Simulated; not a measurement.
Single-point calculation of CaB$_{2}$C$_{6}$

CaB$_{2}$C$_{6}$ (9 atoms in the cell), computed with DFT PBE, scalar-relativistic, plane waves, PAW, no spin polarisation.

The structure was made by swapping elements on the sites of another compound; it need not be a known phase. It belongs to a series of runs on one base structure; here: Sc6FeSb2 type (P-62m, No. 189). Figures and captions count atoms from 1; the log counts them from 0 in places.

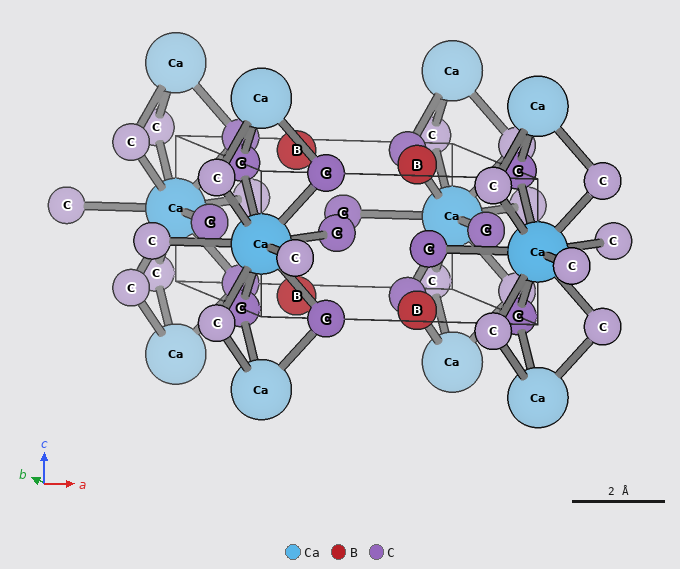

*The structure (ball-and-stick view of the cell of the calculation, seen slightly off an axis; neighbours outside the cell are drawn fainter). An atom can appear more than once, as a periodic image.*

**Input**
```yaml
crystal:
  lattice:
    - [6.2187833958, 0.0, 0.0]
    - [-3.1093916979, 5.3856244014, 0.0]
    - [0.0, 0.0, 3.2270142152]
  atoms:
    - { symbol: Ca, position: [0.0, 0.0, 0.5] }
    - { symbol: B, position: [0.3333333333, 0.6666666667, 0.0] }
    - { symbol: B, position: [0.6666666667, 0.3333333333, 0.0] }
    - { symbol: C, position: [0.234, 0.0, 0.0] }
    - { symbol: C, position: [0.766, 0.766, 0.0] }
    - { symbol: C, position: [0.0, 0.234, 0.0] }
    - { symbol: C, position: [0.605, 0.0, 0.5] }
    - { symbol: C, position: [0.395, 0.395, 0.5] }
    - { symbol: C, position: [0.0, 0.605, 0.5] }
basis:
  ecutwfc: 420
kpoints:
  mp_grid: { grid: [3, 3, 6] }
hamiltonian:
  xc: pbe
scf:
  occupations: { method: gaussian, width: 0.1 }
  lower_state_search: "off"
output:
  forces: true
  stress: true
  eigenvalues: true
```

Run as:
```bash
dft run input.yaml --threads 1 --pin off --max-ram 2560MiB --backend cpu --events-out ev --progress --plain --runs-dir out
```

**Output**
```
Engine: dft, aarch64-unknown-linux-gnu
Pseudopotentials: kind: paw
Pseudopotential: Ca, paw, valence charge 10, recommended cutoff 420 eV (normal), Ca.paw
Pseudopotential: B, paw, valence charge 3, recommended cutoff 420 eV (normal), B.paw
Pseudopotential: C, paw, valence charge 4, recommended cutoff 420 eV (normal), C.paw
Functional definition: PBE
  parameter kappa = 0.804
  parameter beta = 0.06672455060314922
  exchange = pbe_x(kappa = kappa, mu = beta*pi^2/3)
  correlation = pbe_c(beta = beta)
Crystal: 9 atoms, lattice volume = 108.079 Å³
Basis set: ecut = 420 eV, 2093 PW (Γ), exchange–correlation on 90×90×48 points (8 copies of the dense FFT grid, shifted against one another)
Bands: 29, of which v1, the nominal top of the filled ones, is band 20 counted from 1 (19 counted from 0)
Symmetry: 12 space group operations
Space group: P-62m (ITA 189), of the structure as read, at distance tolerance 4.8e-5 Å
k-points: 12 of 54 (time reversal used)
Non-local potential: Ca, projectors of the file, l = 0: 3, l = 1: 2, l = 2: 2
Non-local potential: B, projectors of the file, l = 0: 2, l = 1: 2, l = 2: 1
Non-local potential: C, projectors of the file, l = 0: 2, l = 1: 2, l = 2: 1
PAW form: soft (Blöchl's): semilocal exchange-correlation on the pseudo side does not see the compensation charge
PAW one-centre angular grid: Ca, 110 points (default); XC on 64 Gauss nodes
PAW one-centre angular grid: B, 110 points (default); XC on 64 Gauss nodes
PAW one-centre angular grid: C, 110 points (default); XC on 64 Gauss nodes
Initial density: superposition of atomic densities (neutral atoms: chi_scale 0, normalization atom), corrected by the library's trained network
Initial wavefunctions: pseudopotential atomic-orbital guess
Functional: x = pbe(κ = 0.804, μ = 0.2195149727645171), c = pbe(β = 0.06672455060314922)
SCF iter   1: F=—  HF=-3597.893195 eV  |F-HF|=—  |Δ(HF+E_count)|=         —  Δρ=7.17e-3  dr2=3.90e-2  ethr=1.77e-3  ⟨swp⟩=5.0  Hψ=1421  notcnv=0
preconditioner: auto → Kerker (q_TF=auto, 2.312 Å⁻¹)  [metal: Δε(μ)=0.072 eV  Ē_g=8.518 eV  σ=0.100 eV  W_gap=0.38  n_scr=26 (ndim 8)  ℏωp=22.0 eV  f_vac=0.000  D(μ)=9.71/eV (n_scr^D=112)]
SCF iter   2: F=—  HF=-3597.890378 eV  |F-HF|=—  |Δ(HF+E_count)|=   2.82e-3  Δρ=3.68e-3  dr2=8.43e-3  ethr=9.75e-5  ⟨swp⟩=1.0  Hψ=444  notcnv=0
SCF iter   3: F=—  HF=-3597.890120 eV  |F-HF|=—  |Δ(HF+E_count)|=   2.58e-4  Δρ=5.77e-4  dr2=5.68e-4  ethr=2.11e-5  ⟨swp⟩=2.4  Hψ=510  notcnv=0
SCF iter   4: F=—  HF=-3597.890121 eV  |F-HF|=—  |Δ(HF+E_count)|=   6.60e-7  Δρ=1.90e-4  dr2=7.49e-5  ethr=1.42e-6  ⟨swp⟩=1.0  Hψ=314  notcnv=0
SCF iter   5: F=—  HF=-3597.890131 eV  |F-HF|=—  |Δ(HF+E_count)|=   9.99e-6  Δρ=4.39e-5  dr2=2.27e-6  ethr=1.87e-7  ⟨swp⟩=2.5  Hψ=446  notcnv=0
SCF iter   6: F=—  HF=-3597.890131 eV  |F-HF|=—  |Δ(HF+E_count)|=   2.28e-7  Δρ=1.28e-5  dr2=2.64e-7  ethr=5.67e-9  ⟨swp⟩=2.6  Hψ=534  notcnv=0
SCF iter   7: F=-3597.890131 eV  HF=-3597.890131 eV  |F-HF|=3.10e-9  |Δ(HF+E_count)|=   1.60e-9  Δρ=2.13e-6  dr2=8.01e-9  ethr=2.50e-10  ⟨swp⟩=6.8  Hψ=1204  notcnv=0
SCF 1 converged in 7 iterations: F = -3597.890131 eV  dr2 = 8.01e-9
  greatest PAW one-centre occupation: 0.996 electrons in one spin orbital (limit 2), on the Ca atom at site 0 (counted from 0), in its partial waves of l = 0
```

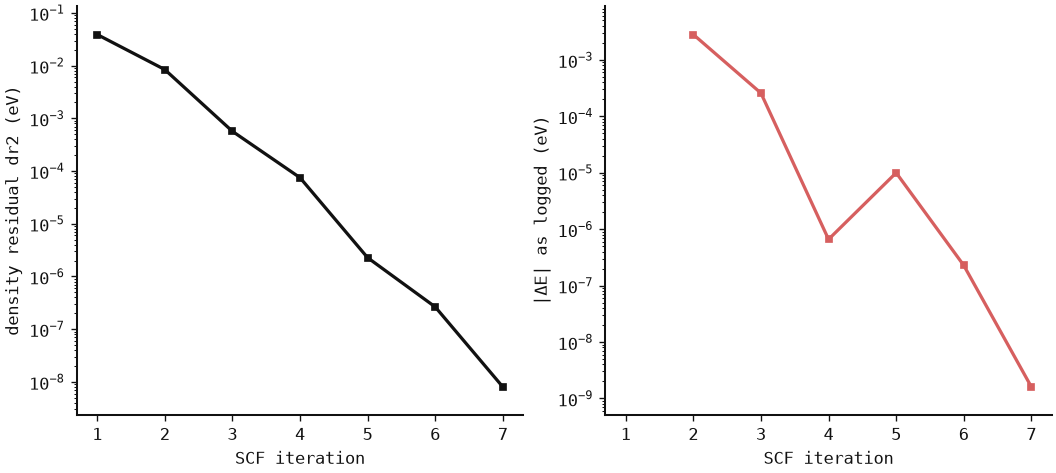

*Convergence of the self-consistent field: density residual dr2 and size of the energy change against the SCF iteration.*

The residual falls at every step.

```
SCF converged after 7 iterations
Free energy (F): -3597.890131 eV
Harris-Foulkes:  -3597.890131 eV  (|F-HF|=3.10e-9)
Internal energy: -3597.840447 eV  (E = F + TS)
E sigma→0 (E₀):  -3597.865289 eV
Entropy (-TS):   -0.049684 eV (-5.520 meV/atom)
Fermi energy:    5.474881 eV
--- Per-component energies (eV) ---
  E_band       = -123.771549
  E_kinetic    = 800.790729
  E_local      = -1466.338143  (includes V_loc(G=0)·N_el)
  E_nonlocal   = 264.328712
  E_hartree    = 469.014797
  E_xc         = -460.702968
  E_vxc        = -566.138198  (∫ρ·V_xc dr)
  E_paw        = -1598.596012  (= ΣΔE_a)
  E_vpaw       = -94.442941  (= ΣTr[D̂ρ^β])
  E_aug_tail   = -0.000003  (compensation charges beyond the density's cutoff)
  E_ewald      = -1606.337558
  E_smearing   = -0.049684  (= −TS)
  E_closure    = 0.000000  (closes the sum)
  Σ components = -3597.890131   (vs F -3597.890131, Δ=0.00e0)
--- Forces (eV/Å), atoms counted from 1 ---
  atom   1  Ca     0.00000000     0.00000000     0.00000000
  atom   2  B     -0.00000000     0.00000000     0.00000000
  atom   3  B     -0.00000000    -0.00000000     0.00000000
  atom   4  C      4.22698041     0.00000000     0.00000000
  atom   5  C     -2.11349020    -3.66067241     0.00000000
  atom   6  C     -2.11349020     3.66067241     0.00000000
  atom   7  C     -1.27712859     0.00000000     0.00000000
  atom   8  C      0.63856429     1.10602580     0.00000000
  atom   9  C      0.63856429    -1.10602580     0.00000000
  max |Σ_I F_I| component: 4.44e-16 eV/Å
--- Stress (GPa, compression-positive) ---
      -20.336568      -0.000000       0.000000
       -0.000000     -20.336568       0.000000
        0.000000       0.000000       7.860028
  P = ⅓ Tr σ = -10.9377 GPa (-109.377 kbar)
--- Band table (eV; the first three rows and the last of 12) ---
  k-point 0: bands = ["-31.9820", "-13.5503", "-13.5503", "-13.2298", "-6.9115", "-3.8390", "-3.8390", "-2.9147", "-2.9147", "-2.8306", "-1.2054", "1.9990", "3.9560", "3.9560", "4.3414", "4.4164", "4.4164", "4.7649", "5.2296", "5.2296", "5.9873", "5.9873", "6.6683", "6.6683", "6.8468", "7.9217", "7.9217", "8.0229", "8.0692"]
  k-point 1: bands = ["-31.9586", "-13.5614", "-13.4947", "-13.4947", "-6.5088", "-3.6053", "-3.6053", "-2.9382", "-2.9382", "-2.5091", "-0.8864", "1.1971", "3.2833", "3.2833", "3.9289", "3.9289", "4.6163", "5.0256", "5.2479", "5.2479", "5.8764", "5.8764", "6.2223", "6.5132", "7.2515", "7.2515", "7.7040", "7.7040", "8.0777"]
  k-point 2: bands = ["-31.9113", "-14.1444", "-13.3795", "-13.3795", "-5.4721", "-3.0508", "-3.0508", "-2.9866", "-2.9866", "-2.6082", "0.0542", "0.5451", "1.8727", "1.8727", "3.4208", "3.4208", "3.7877", "4.7568", "5.3566", "5.4069", "5.4069", "6.0908", "6.0908", "6.1417", "7.0537", "7.0537", "7.7052", "7.7052", "8.2906"]
  k-point 11: bands = ["-31.8873", "-14.4043", "-13.3232", "-13.3232", "-3.6013", "-3.6013", "-3.3227", "-3.3227", "-3.0750", "-2.8891", "0.4541", "0.4541", "2.6782", "2.6856", "2.6856", "2.8318", "3.8277", "3.8277", "5.3571", "5.5926", "5.5977", "5.5977", "5.8913", "5.8913", "5.9695", "6.1359", "6.1359", "7.8683", "8.4522"]
```

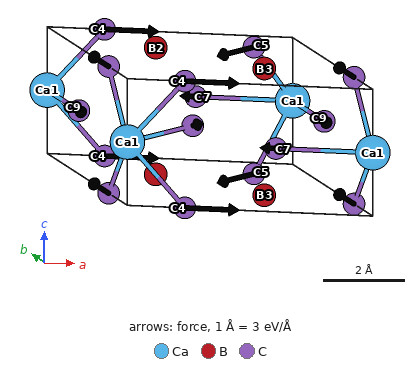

*Forces on the atoms as black arrows (ball-and-stick view of the cell of the calculation, seen slightly off an axis; atoms are numbered from 1 in the order of the input).*

The largest act on C4, C5, C6 (4.23 eV/Å); C7, C8, C9 (1.28 eV/Å). The geometry is not a stationary point of this energy.

**Summary**

| quantity | value |
| --- | --- |
| outcome | converged |
| space group (tolerance 0.01 Å) | P-62m (189) |
| electrons treated | 40 |
| free energy | −3597.8901 eV |
| Fermi energy | 5.475 eV |
| gap on the k-point mesh | none (metallic) |
| pressure | −10.94 GPa |
| largest force (length of the vector) | 4.227 eV/Å |
| hardware | 1 thread of Arm Neoverse V2, 24 GiB of memory available, shared host |
| wall time | 3 s |
| peak memory | 0.29 GiB |
